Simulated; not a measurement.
# armchair VS2 nanoribbon (N = 6, bare edges): bands by functional and under strain, part 3 of 4

Aim: is the armchair VS2 nanoribbon (N = 6, bare edges) a metal or a semiconductor?

DFT PBE, plane waves, PAW; relaxation of a wire's period (the session's first sound run).

So far. Step 5 (Another level of theory, k-mesh 1×1×12): Bands cross the Fermi level, as under PBE at the relaxed period, with an absolute moment of 2.59 μB a cell. Step 6 (Levels at the same atoms, k-mesh 1×1×12 (run 2)): Bands cross the Fermi level, as under PBE at the relaxed period.

### 7. At a strained period, period over the relaxed period 1.06, k-mesh 1×1×11

This step: DFT PBE, plane waves, PAW; relaxation at a fixed period.

The period is set to 1.06 times the relaxed one and the atoms relax within it: strain changes bond lengths and angles, which shifts the bands against each other. Against the first PBE run of this kind, the mesh along the wire has 11 points against 15.

The cell differs from the one that the last finished run ended in (c 5.444 → 5.770 Å).

File input.yaml:

```yaml
crystal:
  lattice:
    - [14.925, 0.0, 0.0]
    - [0.0, 9.98, 0.0]
    - [0.0, 0.0, 5.7701406383]
  atoms:
    - { symbol: V, position: [0.264948182, 0.5, 0.007607773], spin: 0.2 }
    - { symbol: V, position: [0.445835415, 0.5, 0.010234763], spin: -0.22 }
    - { symbol: V, position: [0.655734724, 0.5, 0.99235669], spin: 0.05 }
    - { symbol: S, position: [0.228440226, 0.634371416, 0.330109514], spin: -0.31 }
    - { symbol: S, position: [0.228440226, 0.365628584, 0.330109514], spin: -0.31 }
    - { symbol: S, position: [0.448113041, 0.650606877, 0.339106037] }
    - { symbol: S, position: [0.448113041, 0.349393123, 0.339106037] }
    - { symbol: S, position: [0.656670585, 0.660531641, 0.325684835] }
    - { symbol: S, position: [0.656670585, 0.339468359, 0.325684835] }
    - { symbol: V, position: [0.344265276, 0.5, 0.49235669], spin: 0.05 }
    - { symbol: V, position: [0.554164585, 0.5, 0.510234763], spin: -0.22 }
    - { symbol: V, position: [0.735051818, 0.5, 0.507607773], spin: 0.2 }
    - { symbol: S, position: [0.343329415, 0.660531641, 0.825684835] }
    - { symbol: S, position: [0.343329415, 0.339468359, 0.825684835] }
    - { symbol: S, position: [0.551886959, 0.650606877, 0.839106037] }
    - { symbol: S, position: [0.551886959, 0.349393123, 0.839106037] }
    - { symbol: S, position: [0.771559774, 0.634371416, 0.830109514], spin: -0.31 }
    - { symbol: S, position: [0.771559774, 0.365628584, 0.830109514], spin: -0.31 }
magnetization:
  spin_polarized: true
kpoints:
  mp_grid: { grid: [1, 1, 11] }
  band_path: { path: ["Γ", Z], npoints: 50 }
scf:
  occupations: { method: fermi_dirac, width: 0.05 }
hamiltonian:
  xc: pbe
relax:
  max_steps: 40
  f_tol: 0.02
output:
  stress: true
```

Launch:

```bash
$ dft run input.yaml --threads 4 --pin off --max-ram 16384MiB --backend cpu --events-out ev --progress --plain --runs-dir out
```

Numbers of over 12 decimals in the logs are rounded to 6 here.

Output:

```text
Warning: output.stress: scf.convergence.dr2_threshold = 1e-7 eV (the SCF's general default) is looser than the 1.8e-9 eV advised for a printed stress (1e-10 eV for each atom of the cell: 18). What an SCF threshold leaves in a stress goes as its square root, and in the free energy as the threshold itself, and one threshold admits the most on a small cell: [figures from the program's tests cut] Every solve of this run  [...]
[...]
Crystal: 18 atoms, lattice volume = 859.471 Å³
Basis set: ecut = 420 eV, 16823 PW (Γ), exchange–correlation on 200×144×80 points (8 copies of the dense FFT grid, shifted against one another)
Bands: 95, of which v1, the nominal top of the filled ones, is band 75 counted from 1 (74 counted from 0)
Symmetry: 4 space group operations
[...]
k-points: 6 of 11 (time reversal used)
[...]
Starting moments: Σ|m| = 2.18 μB on 10 of 18 sites
[...]
SCF iter   1: F=—  HF=-28314.814516 eV  |F-HF|=—  |Δ(HF+E_count)|=         —  Δρ=1.97e-2 (↑1.97e-2 ↓1.91e-2)  dr2=2.28e1  dr2_m=8.34e-2  M=-1.259 μB ∫|m|=2.249 μB  β_m=0.30  ethr=3.10e-3  ⟨swp⟩=7.0  Hψ=4761  notcnv=0
[...]
SCF iter  16: F=-28309.364236 eV  HF=-28309.364236 eV  |F-HF|=1.16e-7  |Δ(HF+E_count)|=   4.56e-7  Δρ=2.82e-6 (↑2.82e-6 ↓2.47e-6)  dr2=1.53e-7  dr2_m=3.68e-8  M=-1.941 μB ∫|m|=4.606 μB  ethr=1.50e-10  ⟨swp⟩=1.0  Hψ=3785  notcnv=0
SCF 1 converged in 16 iterations: F = -28309.364236 eV  dr2 = 1.53e-7
[...]
relax step   1: F+E_penalty+E_count = -28309.36423637 eV  Δ(F+E_penalty+E_count) = +0.000e0 eV  max|allowed force component| = 6.053e-1 eV/Å  Δτ_max = 0.0000 Å  (16 SCF iters, dr2 threshold 1.00e-5 eV, accepted)
[...]
SCF iter  10: F=-28309.551219 eV  HF=-28309.551228 eV  |F-HF|=9.36e-6  |Δ(HF+E_count)|=   3.41e-7  Δρ=1.37e-5 (↑1.37e-5 ↓1.23e-5)  dr2=1.00e-5  dr2_m=2.76e-7  M=-1.954 μB ∫|m|=3.794 μB  ethr=1.21e-8  ⟨swp⟩=2.2  Hψ=3611  notcnv=0
SCF 2 converged in 10 iterations: F = -28309.551219 eV  dr2 = 1.00e-5
relax step   2: F+E_penalty+E_count = -28309.55121857 eV  Δ(F+E_penalty+E_count) = -1.870e-1 eV  max|allowed force component| = 2.572e-1 eV/Å  Δτ_max = 0.1077 Å  (10 SCF iters, dr2 threshold 2.29e-5 eV, accepted)
SCF iter   1: F=—  HF=-28309.565990 eV  |F-HF|=—  |Δ(HF+E_count)|=         —  Δρ=8.33e-4 (↑8.33e-4 ↓7.45e-4)  dr2=9.16e-3  dr2_m=8.51e-4  M=-1.959 μB ∫|m|=3.728 μB  β_m=0.65  ethr=8.52e-5  ⟨swp⟩=2.8  Hψ=2248  notcnv=0  defer=55
[...]
SCF iter  10: F=-28309.568406 eV  HF=-28309.568407 eV  |F-HF|=9.78e-7  |Δ(HF+E_count)|=   7.14e-8  Δρ=4.93e-6 (↑4.93e-6 ↓4.49e-6)  dr2=1.10e-6  dr2_m=4.87e-8  M=-1.959 μB ∫|m|=3.623 μB  ethr=1.34e-9  ⟨swp⟩=2.0  Hψ=3975  notcnv=0
SCF 3 converged in 10 iterations: F = -28309.568406 eV  dr2 = 1.10e-6
relax step   3: F+E_penalty+E_count = -28309.56840576 eV  Δ(F+E_penalty+E_count) = -1.719e-2 eV  max|allowed force component| = 1.191e-1 eV/Å  Δτ_max = 0.0276 Å  (10 SCF iters, dr2 threshold 4.13e-6 eV, accepted)
[...]
relax step   4: F+E_penalty+E_count = -28309.57091631 eV  Δ(F+E_penalty+E_count) = -2.511e-3 eV  max|allowed force component| = 2.096e-1 eV/Å  Δτ_max = 0.0472 Å  (10 SCF iters, dr2 threshold 2.56e-6 eV, accepted)
[...]
relax step   5: F+E_penalty+E_count = -28309.57787774 eV  Δ(F+E_penalty+E_count) = -6.961e-3 eV  max|allowed force component| = 1.975e-2 eV/Å  Δτ_max = 0.0139 Å  (9 SCF iters, dr2 threshold 9.42e-6 eV, accepted)
[...]
relax step   6: F+E_penalty+E_count = -28309.57787917 eV  Δ(F+E_penalty+E_count) = -1.434e-6 eV  max|allowed force component| = 2.003e-2 eV/Å  Δτ_max = 0.0000 Å  (5 SCF iters, accepted)
SCF iter   1: F=—  HF=-28309.578336 eV  |F-HF|=—  |Δ(HF+E_count)|=         —  Δρ=1.70e-4 (↑1.70e-4 ↓1.63e-4)  dr2=3.55e-4  dr2_m=5.43e-5  M=-1.963 μB ∫|m|=3.219 μB  β_m=0.65  ethr=3.88e-6  ⟨swp⟩=2.0  Hψ=2179  notcnv=0  defer=53
[...]
SCF iter  11: F=-28309.578174 eV  HF=-28309.578174 eV  |F-HF|=1.87e-8  |Δ(HF+E_count)|=   1.06e-9  Δρ=6.50e-7 (↑6.50e-7 ↓5.16e-7)  dr2=2.13e-8  dr2_m=4.42e-10  M=-1.965 μB ∫|m|=3.120 μB  ethr=4.59e-11  ⟨swp⟩=2.0  Hψ=3814  notcnv=0
SCF 7 converged in 11 iterations: F = -28309.578174 eV  dr2 = 2.13e-8
relax step   7: F+E_penalty+E_count = -28309.57817383 eV  Δ(F+E_penalty+E_count) = -2.947e-4 eV  max|allowed force component| = 8.631e-3 eV/Å  Δτ_max = 0.0043 Å  (11 SCF iters, accepted)
[...]
the search or the solves at the SCF's close seem to have found levels that the self-consistency loop had missed (the run counts 1). By its estimate they hold under 1e-12 electrons; where the run keeps them, the occupations were computed again with them
[...]
SCF converged after 11 iterations
Magnetization: -1.9651 μB (74.0175 up, 75.9825 down)
Absolute magnetization: 3.1265 μB (∫|ρ↑−ρ↓|, with the PAW one-centre terms)
[...]
Per-site moments (μB) at R_I (Å): [(0.143856, 0.913716), (-0.160340, 0.976462), (0.052477, 0.956361), (-0.304007, 0.949114), (-0.304007, 0.949114), (-0.00439141, 0.956361), (-0.00439141, 0.956361), (-0.011381, 0.913716), (-0.011381, 0.913716), (0.052477, 0.956361), (-0.160340, 0.976462), (0.143856, 0.913716), (-0.011381, 0.913716), (-0.011381, 0.913716), (-0.00439141, 0.956361), (-0.00439141, 0.956361), (-0.304007, 0.949114), (-0.304007, 0.949114)]
Free energy (F): -28309.578174 eV
[...]
Internal energy: -28309.532909 eV  (E = F + TS)
E sigma→0 (E₀):  -28309.555541 eV
Entropy (-TS):   -0.045265 eV (-2.515 meV/atom)
Fermi energy:    -0.056997 eV
[...]
--- Forces (eV/Å), atoms counted from 1 ---
  atom   1  V      0.00800233     0.00000000    -0.00296212
  atom   2  V     -0.00863099     0.00000000     0.00244057
  atom   3  V     -0.00835319     0.00000000    -0.00791710
  atom   4  S     -0.00073289    -0.00344026    -0.00179143
  atom   5  S     -0.00073289     0.00344026    -0.00179143
  atom   6  S     -0.00342800     0.00104323     0.00235955
  atom   7  S     -0.00342800    -0.00104323     0.00235955
  atom   8  S      0.00645104    -0.00615518     0.00363454
  atom   9  S      0.00645104     0.00615518     0.00363454
  atom  10  V      0.00835319     0.00000000    -0.00791710
  atom  11  V      0.00863099     0.00000000     0.00244057
  atom  12  V     -0.00800233     0.00000000    -0.00296212
  atom  13  S     -0.00645104    -0.00615518     0.00363454
  atom  14  S     -0.00645104     0.00615518     0.00363454
  atom  15  S      0.00342800     0.00104323     0.00235955
  atom  16  S      0.00342800    -0.00104323     0.00235955
  atom  17  S      0.00073289    -0.00344026    -0.00179143
  atom  18  S      0.00073289     0.00344026    -0.00179143
  max |Σ_I F_I| component: 6.66e-5 eV/Å
--- Stress (GPa, compression-positive) ---
       -0.001203       0.000000       0.000000
        0.000000       0.049838       0.000000
        0.000000       0.000000      -2.191106
  P = ⅓ Tr σ = -0.7142 GPa (-7.142 kbar)
--- Band table (eV; the first three rows and the last of 12) ---
  k-point 0 ↑: bands = [... 71 lower, -0.7577, -0.5973, -0.0889, 0.1931, 0.2366, 0.2942, 0.2968, 0.4345, ... 16 higher]
  k-point 1 ↑: bands = [... 71 lower, -0.7599, -0.5911, -0.1099, 0.2186, 0.2620, 0.2710, 0.2864, 0.4609, ... 16 higher]
  k-point 2 ↑: bands = [... 71 lower, -0.7697, -0.5715, -0.1643, 0.2076, 0.2609, 0.2830, 0.3290, 0.5174, ... 16 higher]
  k-point 5 ↓: bands = [... 71 lower, -0.8469, -0.4880, -0.4704, -0.2947, -0.2696, 0.0765, 0.1126, 0.5336, ... 16 higher]
--- Relaxed structure (7 steps of the walk, 7 accepted, 0 SCFs on fresh bases) ---
  F+E_penalty+E_count = -28309.57817383 eV   max|allowed force component| = 8.631e-3 eV/Å
  atoms:
    - { symbol: V, position: [0.273793, 0.500000, 0.014216] }
    - { symbol: V, position: [0.445736, 0.500000, 0.014283] }
    - { symbol: V, position: [0.653071, 0.500000, 0.996812] }
    - { symbol: S, position: [0.236114, 0.632741, 0.325341] }
    - { symbol: S, position: [0.236114, 0.367259, 0.325341] }
    - { symbol: S, position: [0.450202, 0.648167, 0.340562] }
    - { symbol: S, position: [0.450202, 0.351833, 0.340562] }
    - { symbol: S, position: [0.656846, 0.661492, 0.321441] }
    - { symbol: S, position: [0.656846, 0.338508, 0.321441] }
    - { symbol: V, position: [0.346929, 0.500000, 0.496812] }
    - { symbol: V, position: [0.554264, 0.500000, 0.514283] }
    - { symbol: V, position: [0.726207, 0.500000, 0.514216] }
    - { symbol: S, position: [0.343154, 0.661492, 0.821441] }
    - { symbol: S, position: [0.343154, 0.338508, 0.821441] }
    - { symbol: S, position: [0.549798, 0.648167, 0.840562] }
    - { symbol: S, position: [0.549798, 0.351833, 0.840562] }
    - { symbol: S, position: [0.763886, 0.632741, 0.825341] }
    - { symbol: S, position: [0.763886, 0.367259, 0.825341] }
```

The job ended after 8.6 min (4 threads of Arm Neoverse V1, shared host; peak memory 4.9 GiB; 33 min of CPU time).

Step by step:

| step | energy less that of the first step (eV) | largest force component (eV/Å) |
| --- | --- | --- |
| 1 | 0.0000 | 0.6053 |
| 2 | -0.1870 | 0.2572 |
| 3 | -0.2042 | 0.1191 |
| 4 | -0.2067 | 0.2096 |
| 5 | -0.2136 | 0.0197 |
| 6 | -0.2136 | 0.0200 |
| 7 | -0.2139 | 0.0086 |

The run keeps the 4 symmetry operations that it works with, so distortions that break them were not tested.

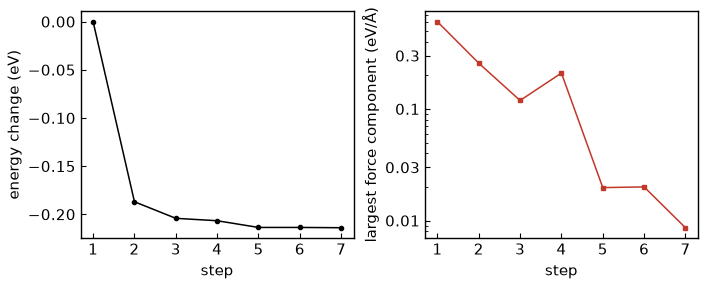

Energy and largest force along the relaxation.

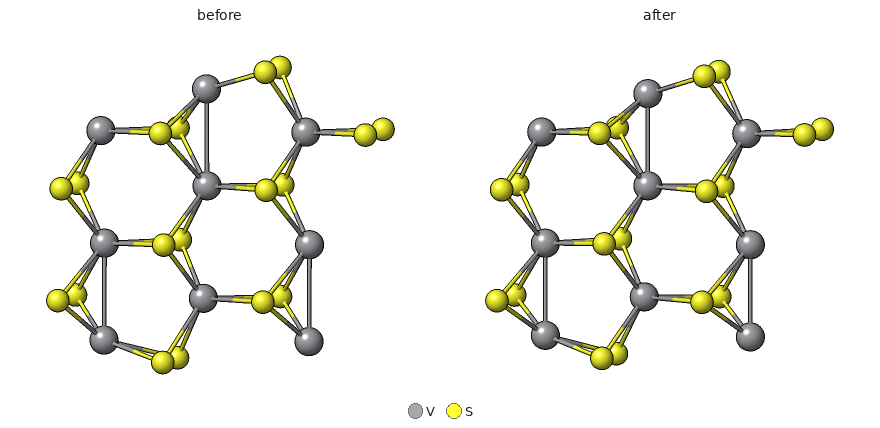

The structure before and after the relaxation, drawn at the same scale.

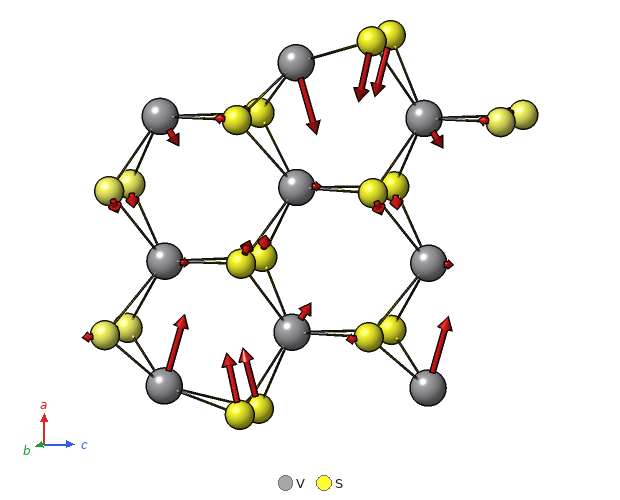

Displacements in the relaxation, exaggerated; the longest in the cell stands for 0.14 Å. Some periodic images of atoms are drawn too.

The atoms that moved most (Å):

| atom | dx | dy | dz | length |
| --- | --- | --- | --- | --- |
| V1 | 0.132 | 0.000 | 0.038 | 0.137 |
| V12 | -0.132 | 0.000 | 0.038 | 0.137 |
| S18 | -0.115 | 0.016 | -0.028 | 0.119 |
| S5 | 0.115 | 0.016 | -0.028 | 0.119 |
| S17 | -0.115 | -0.016 | -0.028 | 0.119 |
| S4 | 0.115 | -0.016 | -0.028 | 0.119 |
| V3 | -0.040 | 0.000 | 0.026 | 0.047 |
| V10 | 0.040 | 0.000 | 0.026 | 0.047 |

The relaxed structure:

```xyz
18
Lattice="14.9250 0.0000 0.0000 0.0000 9.9800 0.0000 0.0000 0.0000 5.7701" Properties=species:S:1:pos:R:3
V     4.0864    4.9900    0.0820
V     6.6526    4.9900    0.0824
V     9.7471    4.9900    5.7517
S     3.5240    6.3148    1.8773
S     3.5240    3.6652    1.8773
S     6.7193    6.4687    1.9651
S     6.7193    3.5113    1.9651
S     9.8034    6.6017    1.8548
S     9.8034    3.3783    1.8548
V     5.1779    4.9900    2.8667
V     8.2724    4.9900    2.9675
V    10.8386    4.9900    2.9671
S     5.1216    6.6017    4.7398
S     5.1216    3.3783    4.7398
S     8.2057    6.4687    4.8502
S     8.2057    3.5113    4.8502
S    11.4010    6.3148    4.7623
S    11.4010    3.6652    4.7623
```

This step gave:

* energy at zero smearing: -28309.5555 eV
* total moment: -1.965 μB
* absolute moment: 3.126 μB
* band gap: 0.075 eV

Site moment by atom:

| atom | site moment (μB) |
| --- | --- |
| V1 | 0.144 |
| V2 | -0.160 |
| V3 | 0.052 |
| S4 | -0.304 |
| S5 | -0.304 |
| S6 | -0.004 |
| S7 | -0.004 |
| S8 | -0.011 |
| S9 | -0.011 |
| V10 | 0.052 |
| V11 | -0.160 |
| V12 | 0.144 |
| S13 | -0.011 |
| S14 | -0.011 |
| S15 | -0.004 |
| S16 | -0.004 |
| S17 | -0.304 |
| S18 | -0.304 |

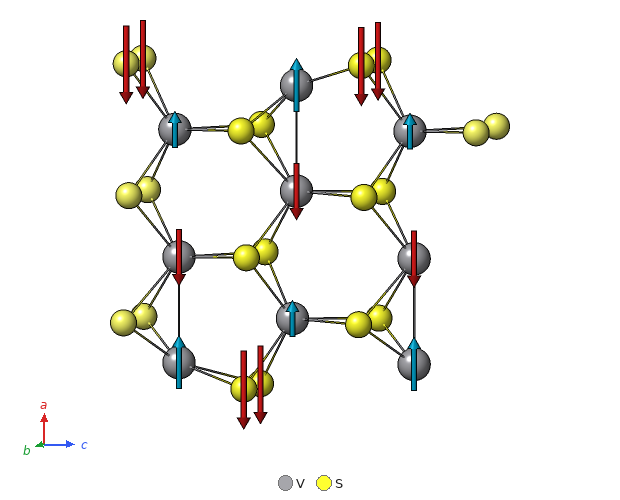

Site moment as arrows, the longest 0.304 μB. Up and down stand for the sign. Arrows give size and sign along the axis of quantisation, drawn up and down the page. Each arrow also spans its atom, so small moments look longer than they are. The two directions have two colours. Some periodic images of atoms are drawn too.

The gap is 0.075 eV, where PBE at the relaxed period gave a metal, with an absolute moment of 3.13 μB a cell.

### 8. At a strained period, period over the relaxed period 0.97, k-mesh 1×1×12

The period is set to 0.97 times the relaxed one and the atoms relax within it: strain changes bond lengths and angles, which shifts the bands against each other. Against the first PBE run of this kind, the mesh along the wire has 12 points against 15.

The cell differs from the one that the last finished run ended in (c 5.770 → 5.280 Å).

input.yaml: that of step 7 with these lines changed.

```diff
@@ -4,3 +4,3 @@
     - [0.0, 9.98, 0.0]
-    - [0.0, 0.0, 5.7701406383]
+    - [0.0, 0.0, 5.2802230369]
   atoms:
@@ -27,3 +27,3 @@
 kpoints:
-  mp_grid: { grid: [1, 1, 11] }
+  mp_grid: { grid: [1, 1, 12] }
   band_path: { path: ["Γ", Z], npoints: 50 }
```

Output:

```text
[...]
Crystal: 18 atoms, lattice volume = 786.497 Å³
Basis set: ecut = 420 eV, 15397 PW (Γ), exchange–correlation on 200×144×72 points (8 copies of the dense FFT grid, shifted against one another)
Bands: 95, of which v1, the nominal top of the filled ones, is band 75 counted from 1 (74 counted from 0)
[...]
- { symbol: V, position: [0.738330, 0.500000, 0.504170] }
    - { symbol: S, position: [0.342885, 0.660638, 0.827341] }
    - { symbol: S, position: [0.342885, 0.339362, 0.827341] }
    - { symbol: S, position: [0.552883, 0.652034, 0.838756] }
    - { symbol: S, position: [0.552883, 0.347966, 0.838756] }
    - { symbol: S, position: [0.776110, 0.634717, 0.833254] }
    - { symbol: S, position: [0.776110, 0.365283, 0.833254] }
[key lines of the parts left out:]
SCF converged after 2 iterations
Magnetization: -2.5078 μB (73.7461 up, 76.2539 down)
Free energy (F): -28309.826763 eV
Fermi energy:    0.456861 eV
P = ⅓ Tr σ = 0.4378 GPa (4.378 kbar)
```

Run time: 7.7 min. Hardware: 4 threads; peak memory 4.5 GiB.

Step by step:

| step | energy less that of the first step (eV) | largest force component (eV/Å) |
| --- | --- | --- |
| 1 | 0.0000 | 0.4139 |
| 2 | -0.0620 | 0.1672 |
| 3 | -0.0679 | 0.0543 |
| 4 | -0.0684 | 0.0693 |
| 5 | -0.0689 | 0.0053 |
| 6 | -0.0689 | 0.0052 |

Forces are held to the 4 operations that the run works with; a distortion that breaks them can't arise in this run.

The atoms that moved most (Å):

| atom | dx | dy | dz | length |
| --- | --- | --- | --- | --- |
| S4 | -0.068 | 0.003 | 0.017 | 0.070 |
| S5 | -0.068 | -0.003 | 0.017 | 0.070 |
| S18 | 0.068 | -0.003 | 0.017 | 0.070 |
| S17 | 0.068 | 0.003 | 0.017 | 0.070 |
| V12 | 0.049 | 0.000 | -0.018 | 0.052 |
| V1 | -0.049 | 0.000 | -0.018 | 0.052 |
| V10 | -0.022 | 0.000 | -0.019 | 0.029 |
| V3 | 0.022 | 0.000 | -0.019 | 0.029 |

Final coordinates:

```xyz
18
Lattice="14.9250 0.0000 0.0000 0.0000 9.9800 0.0000 0.0000 0.0000 5.2802" Properties=species:S:1:pos:R:3
V     3.9054    4.9900    0.0220
V     6.6503    4.9900    0.0439
V     9.8093    4.9900    5.2212
S     3.3416    6.3345    1.7597
S     3.3416    3.6455    1.7597
S     6.6732    6.5073    1.7887
S     6.6732    3.4727    1.7887
S     9.8074    6.5932    1.7284
S     9.8074    3.3868    1.7284
V     5.1157    4.9900    2.5811
V     8.2747    4.9900    2.6840
V    11.0196    4.9900    2.6621
S     5.1176    6.5932    4.3685
S     5.1176    3.3868    4.3685
S     8.2518    6.5073    4.4288
S     8.2518    3.4727    4.4288
S    11.5834    6.3345    4.3998
S    11.5834    3.6455    4.3998
```

Numbers from this step:

| Quantity | Value |
| --- | --- |
| energy at zero smearing | -28309.7977 eV |
| total moment | -2.508 μB |
| absolute moment | 2.963 μB |
| band gap | 0 eV |

Bands cross the Fermi level, as under PBE at the relaxed period, with an absolute moment of 2.96 μB a cell.

(Continued in part 4 of 4.)

[Logs are printed without paths, hosts, clocks, repeated set-up lines and the standing remarks that a program may print on its own settings, such as how far it seeks lower states.]

[Hosts, paths, dates, database ids (printed as entryN), source tags and the programs' standing remarks are cut or masked in the printed files.]
